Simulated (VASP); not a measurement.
# 2H-WSe2 monolayer and its bilayer, part 4 of 8

What are the lattice, gap and band positions of 2H-WSe2 monolayer, and what does a second sheet change?

VASP 6.6.1, plane waves and PAW; the level of theory is named at each step.

So far, gap on the k-mesh (eV): step 2 (relaxing the monolayer) 1.64; step 5 (the slab in a field, field -0.1) 1.64; step 8 (a rigid stacking) 1.14.

## (11) A rigid stacking

Level of this step: PBE with D3(BJ), no spin polarisation; plane waves and PAW (W, Se) (VASP).

Input file INCAR:

```
SYSTEM = WSe2
PREC = Normal
ENCUT = 350
EDIFF = 1E-05
NELM = 120
ISMEAR = 0
SIGMA = 0.03
LREAL = .FALSE.
ALGO = Fast
GGA = PE
IVDW = 12
NBANDS = 24
LASPH = .TRUE.
LORBIT = 11
LWAVE = .FALSE.
LCHARG = .FALSE.
KPAR = 4
IDIPOL = 3
LDIPOL = .TRUE.
DIPOL = 0.5 0.5 0.5
```

Input file POSCAR:

```
WSe2
1.0
    3.2786754165      0.0000000000      0.0000000000
   -1.6393377083      2.8394162015      0.0000000000
    0.0000000000      0.0000000000     26.8410221296
W Se
2 4
Direct
    0.3333333300      0.6666666700      0.3794660100
    0.0000000000      1.0000000000      0.6205339900
    0.6666666700      0.3333333300      0.3166794500
    0.6666666700      0.3333333300      0.4422525700
    0.6666666700      0.3333333300      0.5577474300
    0.6666666700      0.3333333300      0.6833205500
```

Input file KPOINTS:

```
Automatic mesh
0
Gamma
12 12 1
0 0 0
```

Potentials, in the order of the species: W and Se (PBE family, release 64).

Command:

```sh
$ mpirun -np 4 vasp_std
```

Output:

```text
[... set-up lines as in an earlier step ...]
 entering main loop
       N       E                     dE             d eps       ncg     rms          rms(c)
DAV:   1     0.211844690266E+03    0.21184E+03   -0.11171E+04   912   0.873E+02
DAV:   2    -0.231509564679E+02   -0.23500E+03   -0.22899E+03  1432   0.204E+02
DAV:   3    -0.446063844782E+02   -0.21455E+02   -0.21311E+02  1192   0.706E+01
DAV:   4    -0.450947191230E+02   -0.48833E+00   -0.48641E+00  1296   0.120E+01
[...]
RMM:  17    -0.430545664715E+02   -0.26709E-04   -0.88055E-06   718   0.137E-02    0.187E-02
RMM:  18    -0.430545798623E+02   -0.13391E-04   -0.40175E-06   601   0.886E-03    0.791E-03
RMM:  19    -0.430545857633E+02   -0.59009E-05   -0.39254E-06   612   0.736E-03
   1 F= -.45466577E+02 E0= -.45466577E+02  d E =-.151694E-12
```

Run time: 19 s. Hardware: 4 MPI ranks of AMD EPYC 7R43, shared host; peak memory 0.75 GiB.

Parts of OUTCAR (step 11):

```text
 Edisp (eV)   -2.41199

  Total      -0.15123    -0.15123     1.84497     0.00000     0.00000    -0.00000
  in kB      -0.96965    -0.96965    11.82967     0.00000     0.00000    -0.00000
  external pressure =        3.30 kB  Pullay stress =        0.00 kB

 POSITION                                       TOTAL-FORCE (eV/Angst)
 -----------------------------------------------------------------------------------
     -0.00000      1.89294     10.18526        -0.000000      0.000000     -0.079127
      0.00000      0.00000     16.65577        -0.000000      0.000000      0.079127
      1.63934      0.94647      8.50000         0.000000     -0.000000      0.017637
      1.63934      0.94647     11.87051         0.000000     -0.000000     -0.530533
      1.63934      0.94647     14.97051        -0.000000      0.000000      0.530533
      1.63934      0.94647     18.34102        -0.000000      0.000000     -0.017637
 -----------------------------------------------------------------------------------
    total drift:                               -0.000024      0.000013      0.000079

  FREE ENERGIE OF THE ION-ELECTRON SYSTEM (eV)
  ---------------------------------------------------
  free  energy   TOTEN  =       -45.4665771180 eV

  energy  without entropy=      -45.4665771180  energy(sigma->0) =      -45.46657712

[... 2 parts as in an earlier step ...]

[... 1 further part left out ...]
[key lines of the parts left out:]
E-fermi :   0.2134
```

Energy at zero smearing: -45.46658 eV.

## (12) A rigid stacking

INCAR is that of step 11.

Input file POSCAR:

```
WSe2
1.0
    3.2786754165      0.0000000000      0.0000000000
   -1.6393377083      2.8394162015      0.0000000000
    0.0000000000      0.0000000000     26.8410221296
W Se
2 4
Direct
    0.3333333300      0.6666666700      0.3794660100
    0.3333333300      0.6666666700      0.6205339900
    0.6666666700      0.3333333300      0.3166794500
    0.6666666700      0.3333333300      0.4422525700
    1.0000000000      0.0000000000      0.5577474300
    1.0000000000      0.0000000000      0.6833205500
```

KPOINTS is that of step 11.

Command:

```sh
$ mpirun -np 4 vasp_std
```

Output:

```text
[... set-up lines as in an earlier step ...]
 entering main loop
       N       E                     dE             d eps       ncg     rms          rms(c)
DAV:   1     0.209660479134E+03    0.20966E+03   -0.11185E+04   912   0.873E+02
DAV:   2    -0.231895702845E+02   -0.23285E+03   -0.22632E+03  1360   0.205E+02
DAV:   3    -0.447423244306E+02   -0.21553E+02   -0.21397E+02  1168   0.707E+01
DAV:   4    -0.452681053558E+02   -0.52578E+00   -0.52323E+00  1304   0.124E+01
[...]
RMM:  17    -0.432388203450E+02   -0.28336E-04   -0.97246E-06   725   0.132E-02    0.196E-02
RMM:  18    -0.432388363754E+02   -0.16030E-04   -0.34465E-06   602   0.852E-03    0.338E-03
RMM:  19    -0.432388394382E+02   -0.30628E-05   -0.36182E-06   618   0.731E-03
   1 F= -.45652014E+02 E0= -.45652014E+02  d E =-.171318E-11
```

Elapsed: 22 s, on 4 MPI ranks; peak memory 0.7 GiB.

From OUTCAR (step 12):

```text
 Edisp (eV)   -2.41317

  Total      -0.02684    -0.02684    -0.35170     0.00000     0.00000     0.00000
  in kB      -0.17208    -0.17208    -2.25503     0.00000     0.00000     0.00000
  external pressure =       -0.87 kB  Pullay stress =        0.00 kB

 POSITION                                       TOTAL-FORCE (eV/Angst)
 -----------------------------------------------------------------------------------
     -0.00000      1.89294     10.18526         0.000000     -0.000000      0.052170
     -0.00000      1.89294     16.65577        -0.000000      0.000000     -0.052170
      1.63934      0.94647      8.50000        -0.000000      0.000000      0.013312
      1.63934      0.94647     11.87051        -0.000000      0.000000     -0.082111
      0.00000      0.00000     14.97051         0.000000     -0.000000      0.082111
      0.00000      0.00000     18.34102         0.000000     -0.000000     -0.013312
 -----------------------------------------------------------------------------------
    total drift:                               -0.000012      0.000007     -0.000504

  FREE ENERGIE OF THE ION-ELECTRON SYSTEM (eV)
  ---------------------------------------------------
  free  energy   TOTEN  =       -45.6520137862 eV

  energy  without entropy=      -45.6520137862  energy(sigma->0) =      -45.65201379

[... 2 parts as in an earlier step ...]

[... 1 further part left out ...]
[key lines of the parts left out:]
E-fermi :   0.0638
```

Energy at zero smearing: -45.65201 eV.

## (13) Relaxing the bilayer

The lowest stacking relaxes at the monolayer's lattice.

INCAR: that of step 12 with these lines changed.

```diff
@@ -3,3 +3,3 @@
 ENCUT = 350
-EDIFF = 1E-05
+EDIFF = 1E-06
 NELM = 120
@@ -17,2 +17,8 @@
 KPAR = 4
+IBRION = 2
+NSW = 50
+ISIF = 2
+EDIFFG = -0.015
+POTIM = 0.4
+MAXMIX = 40
 IDIPOL = 3
```

Input file POSCAR:

```
WSe2
1.0
    3.2786754165      0.0000000000      0.0000000000
   -1.6393377083      2.8394162015      0.0000000000
    0.0000000000      0.0000000000     26.8410221296
W Se
2 4
Direct
    0.3333333300      0.6666666700      0.3794660100
    0.6666666700      0.3333333300      0.6205339900
    0.6666666700      0.3333333300      0.3166794500
    0.6666666700      0.3333333300      0.4422525700
    0.3333333300      0.6666666700      0.5577474300
    0.3333333300      0.6666666700      0.6833205500
```

KPOINTS is that of step 12.

Command:

```sh
$ mpirun -np 4 vasp_std
```

Output:

```text
[... set-up lines as in an earlier step ...]
 entering main loop
       N       E                     dE             d eps       ncg     rms          rms(c)
[... 5 cycles as in an earlier step ...]
RMM:   6    -0.436270559860E+02    0.16903E+01   -0.68303E+00   959   0.105E+01    0.116E+01
RMM:   7    -0.432767076024E+02    0.35035E+00   -0.14646E+00   912   0.614E+00    0.702E+00
RMM:   8    -0.432755795704E+02    0.11280E-02   -0.67043E-01   922   0.387E+00    0.167E+00
RMM:   9    -0.432744195324E+02    0.11600E-02   -0.14404E-01   971   0.217E+00    0.119E+00
RMM:  10    -0.432721465221E+02    0.22730E-02   -0.25488E-02   961   0.670E-01    0.127E+00
RMM:  11    -0.432718290195E+02    0.31750E-03   -0.81517E-03   983   0.359E-01    0.503E-01
RMM:  12    -0.432718829696E+02   -0.53950E-04   -0.17151E-03  1027   0.172E-01    0.260E-01
RMM:  13    -0.432718699911E+02    0.12979E-04   -0.49111E-04   998   0.962E-02    0.142E-01
RMM:  14    -0.432720327501E+02   -0.16276E-03   -0.21931E-04  1005   0.584E-02    0.126E-02
RMM:  15    -0.432721303215E+02   -0.97571E-04   -0.43381E-05  1026   0.288E-02    0.439E-02
RMM:  16    -0.432721961052E+02   -0.65784E-04   -0.14772E-05   922   0.155E-02    0.309E-02
RMM:  17    -0.432722270540E+02   -0.30949E-04   -0.95260E-06   840   0.125E-02    0.184E-02
RMM:  18    -0.432722421821E+02   -0.15128E-04   -0.32861E-06   658   0.690E-03    0.559E-03
RMM:  19    -0.432722467352E+02   -0.45530E-05   -0.16259E-06   601   0.446E-03    0.422E-03
RMM:  20    -0.432722555994E+02   -0.88642E-05   -0.46376E-07   531   0.278E-03    0.458E-03
RMM:  21    -0.432722626776E+02   -0.70782E-05   -0.49086E-07   461   0.210E-03    0.333E-03
RMM:  22    -0.432722646726E+02   -0.19950E-05   -0.15244E-07   345   0.159E-03    0.122E-03
RMM:  23    -0.432722653821E+02   -0.70947E-06   -0.11352E-07   351   0.153E-03
   1 F= -.45684940E+02 E0= -.45684940E+02  d E =-.456849E+02
 curvature:   0.00 expect dE= 0.000E+00 dE for cont linesearch  0.000E+00
 trial: gam= 0.00000 g(F)=  0.625E-04 g(S)=  0.000E+00 ort = 0.000E+00 (trialstep = 0.100E+01)
 search vector abs. value=  0.625E-04
 bond charge predicted
       N       E                     dE             d eps       ncg     rms          rms(c)
DAV:   1    -0.432719945695E+02    0.27010E-03   -0.33718E-03  1184   0.281E-01    0.210E-02
RMM:   2    -0.432719876365E+02    0.69330E-05   -0.84015E-05   920   0.503E-02    0.559E-02
RMM:   3    -0.432719962302E+02   -0.85937E-05   -0.13307E-05   899   0.198E-02    0.124E-02
RMM:   4    -0.432720018535E+02   -0.56233E-05   -0.40804E-06   739   0.106E-02    0.137E-02
RMM:   5    -0.432720032582E+02   -0.14047E-05   -0.11384E-06   575   0.560E-03    0.514E-03
RMM:   6    -0.432720030561E+02    0.20203E-06   -0.27722E-07   536   0.272E-03
   2 F= -.45684995E+02 E0= -.45684995E+02  d E =-.543093E-04
[... from here on, the cycles between the ionic steps are left out ...]
   3 F= -.45685036E+02 E0= -.45685036E+02  d E =-.955936E-04
   4 F= -.45685072E+02 E0= -.45685072E+02  d E =-.361523E-04
   5 F= -.45685149E+02 E0= -.45685149E+02  d E =-.112920E-03
   6 F= -.45685158E+02 E0= -.45685158E+02  d E =-.122437E-03
   7 F= -.45685177E+02 E0= -.45685177E+02  d E =-.140853E-03
   8 F= -.45685197E+02 E0= -.45685197E+02  d E =-.204238E-04
   9 F= -.45685258E+02 E0= -.45685258E+02  d E =-.808586E-04
  10 F= -.45685373E+02 E0= -.45685373E+02  d E =-.196037E-03
  11 F= -.45685582E+02 E0= -.45685582E+02  d E =-.404978E-03
  12 F= -.45685921E+02 E0= -.45685921E+02  d E =-.744080E-03
 curvature: -17.25 expect dE=-0.145E-02 dE for cont linesearch -0.203E-03
 ZBRENT: increasing intervall
 opt :   6.3898  next Energy=   -45.686347 (dE=-0.117E-02)
 bond charge predicted
       N       E                     dE             d eps       ncg     rms          rms(c)
DAV:   1    -0.432563958947E+02    0.86043E-02   -0.15765E+00   912   0.607E+00    0.342E-01
RMM:   2    -0.432587118281E+02   -0.23159E-02   -0.30747E-02   912   0.103E+00    0.958E-02
RMM:   3    -0.432591672271E+02   -0.45540E-03   -0.44850E-03   962   0.355E-01    0.144E-02
RMM:   4    -0.432592590842E+02   -0.91857E-04   -0.86028E-04  1039   0.140E-01    0.785E-03
RMM:   5    -0.432592733204E+02   -0.14236E-04   -0.13687E-04  1081   0.539E-02    0.578E-03
RMM:   6    -0.432592769974E+02   -0.36770E-05   -0.16397E-05   891   0.195E-02    0.512E-03
RMM:   7    -0.432592787417E+02   -0.17443E-05   -0.31414E-06   651   0.845E-03    0.314E-03
RMM:   8    -0.432592794955E+02   -0.75382E-06   -0.92758E-07   578   0.464E-03
  13 F= -.45686255E+02 E0= -.45686255E+02  d E =-.107786E-02
 curvature: -36.27 expect dE=-0.148E-03 dE for cont linesearch -0.141E-04
 trial: gam=-0.01779 g(F)=  0.408E-05 g(S)=  0.000E+00 ort = 0.324E-04 (trialstep = 0.133E+01)
 search vector abs. value=  0.378E-05
 reached required accuracy - stopping structural energy minimisation
```

Elapsed: 2 min, on 4 MPI ranks; peak memory 0.81 GiB.

From OUTCAR (step 13):

```text
   NELECT =      36.0000    total number of electrons

 Edisp (eV)   -2.42092

 E-fermi :   0.0894

 k-point     1 :       0.0000    0.0000    0.0000
  band No.  band energies     occupation
    ...
     14      -1.3450      2.00000
     15      -1.3113      2.00000
     16      -1.3113      2.00000
     17      -0.7751      2.00000
     18      -0.0353      2.00000
     19       2.8058      0.00000
     20       2.8058      0.00000
     21       2.8577      0.00000
     22       2.8577      0.00000
     23       2.9534      0.00000
    ...

 Edisp (eV)   -2.42698

  Total      -0.14935    -0.14935    -0.18367     0.00000     0.00000    -0.00000
  in kB      -0.95760    -0.95760    -1.17766     0.00000     0.00000    -0.00000
  external pressure =       -1.03 kB  Pullay stress =        0.00 kB

 POSITION                                       TOTAL-FORCE (eV/Angst)
 -----------------------------------------------------------------------------------
     -0.00000      1.89294     10.21667         0.000000      0.000000      0.005192
      1.63934      0.94647     16.62436         0.000000     -0.000000     -0.005192
      1.63934      0.94647      8.53271        -0.000000      0.000000      0.002869
      1.63934      0.94647     11.90033         0.000000     -0.000000     -0.004197
     -0.00000      1.89294     14.94069        -0.000000      0.000000      0.004197
     -0.00000      1.89294     18.30831         0.000000      0.000000     -0.002869
 -----------------------------------------------------------------------------------
    total drift:                                0.000000      0.000000     -0.000000

  FREE ENERGIE OF THE ION-ELECTRON SYSTEM (eV)
  ---------------------------------------------------
  free  energy   TOTEN  =       -45.6862546655 eV

  energy  without entropy=      -45.6862546655  energy(sigma->0) =      -45.68625467

 vacuum level on the upper side and lower side of the slab         4.821         4.821

[... 9 parts as in an earlier step ...]

[... 10 further parts left out ...]
```

CONTCAR:

```
WSe2
   1.00000000000000
     3.2786754165000001    0.0000000000000000    0.0000000000000000
    -1.6393377083000000    2.8394162015000002    0.0000000000000000
     0.0000000000000000    0.0000000000000000   26.8410221295999989
  W               Se
     2     4
Direct
     0.3333333300000021    0.6666666699999979    0.3806362543244782
     0.6666666699999979    0.3333333300000021    0.6193637456755218
     0.6666666699999979    0.3333333300000021    0.3178981157767198
     0.6666666699999979    0.3333333300000021    0.4433634616829862
     0.3333333300000021    0.6666666699999979    0.5566365383170137
     0.3333333300000021    0.6666666699999979    0.6821018842232802
```

Relaxation path:

```csv
step,energy less that of the first step (eV),largest force (eV/Å)
1,0.0000,0.0232
2,-0.0001,0.0176
3,-0.0001,0.0310
4,-0.0001,0.0284
5,-0.0002,0.0274
6,-0.0002,0.0745
7,-0.0002,0.0511
8,-0.0003,0.0493
9,-0.0003,0.0477
10,-0.0004,0.0444
11,-0.0006,0.0393
12,-0.0010,0.0292
13,-0.0013,0.0052
```

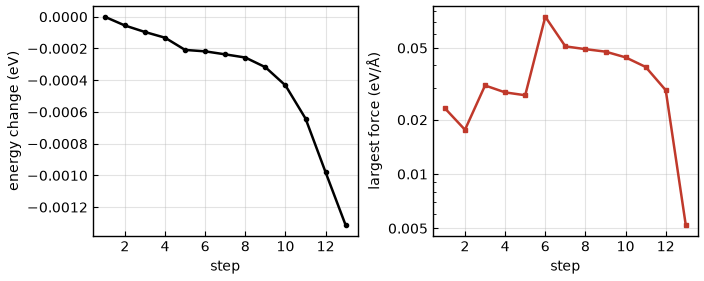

Energy and largest force along the relaxation.

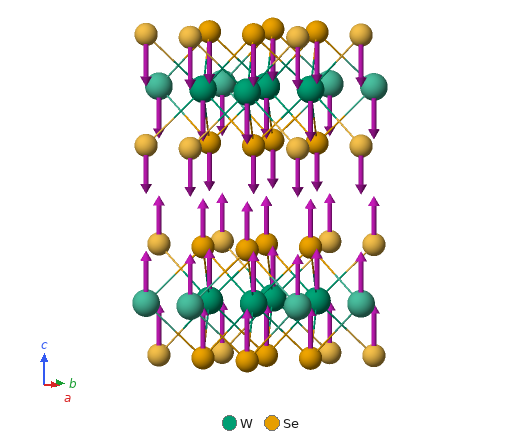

Displacements in the relaxation, exaggerated; the longest in the cell stands for 0.03 Å. 2×2×1 cells are drawn. Some periodic images of atoms are drawn too.

The atoms that moved most (Å):

```
atom     dx     dy      dz  length
 Se3  0.000  0.000   0.033   0.033
 Se6  0.000  0.000  -0.033   0.033
  W1  0.000  0.000   0.031   0.031
  W2  0.000  0.000  -0.031   0.031
 Se5  0.000  0.000  -0.030   0.030
 Se4  0.000  0.000   0.030   0.030
```

The relaxed structure:

```xyz
6
Lattice="3.2787 0.0000 0.0000 -1.6393 2.8394 0.0000 0.0000 0.0000 26.8410" Properties=species:S:1:pos:R:3
W     0.0000    1.8929   10.2167
W     1.6393    0.9465   16.6244
Se    1.6393    0.9465    8.5327
Se    1.6393    0.9465   11.9003
Se    0.0000    1.8929   14.9407
Se    0.0000    1.8929   18.3083
```

This step gave:

```yaml
electronic_cycles: 88
free_energy_toten: -45.69 eV
fermi_energy: 0.0894 eV
dipole_moment: 0, 0, 0 e·Å
gap_on_the_k_mesh: 1.292 eV
least_direct_gap_on_the_k_mesh: 1.621 eV
```

The run ended after 13 ionic steps, 0.001 eV below its first step, once the forces on the free atoms met EDIFFG = -0.015.

[end of part 4 of 8]

[Lines on the potential files, build, host, timing and source positions are cut from VASP's logs without a mark.]

[Logs are printed without paths, hosts, clocks, repeated set-up lines and the standing remarks that a program may print on its own settings, such as how far it seeks lower states.]

[Hosts, paths, dates, database ids (printed as entryN), source tags and the programs' standing remarks are cut or masked in the printed files.]

[Runs that stopped without an error message from VASP are left out.]

[In band tables of VASP the shares of atoms and orbitals are scaled to a sum of 1 inside the atoms' spheres.]
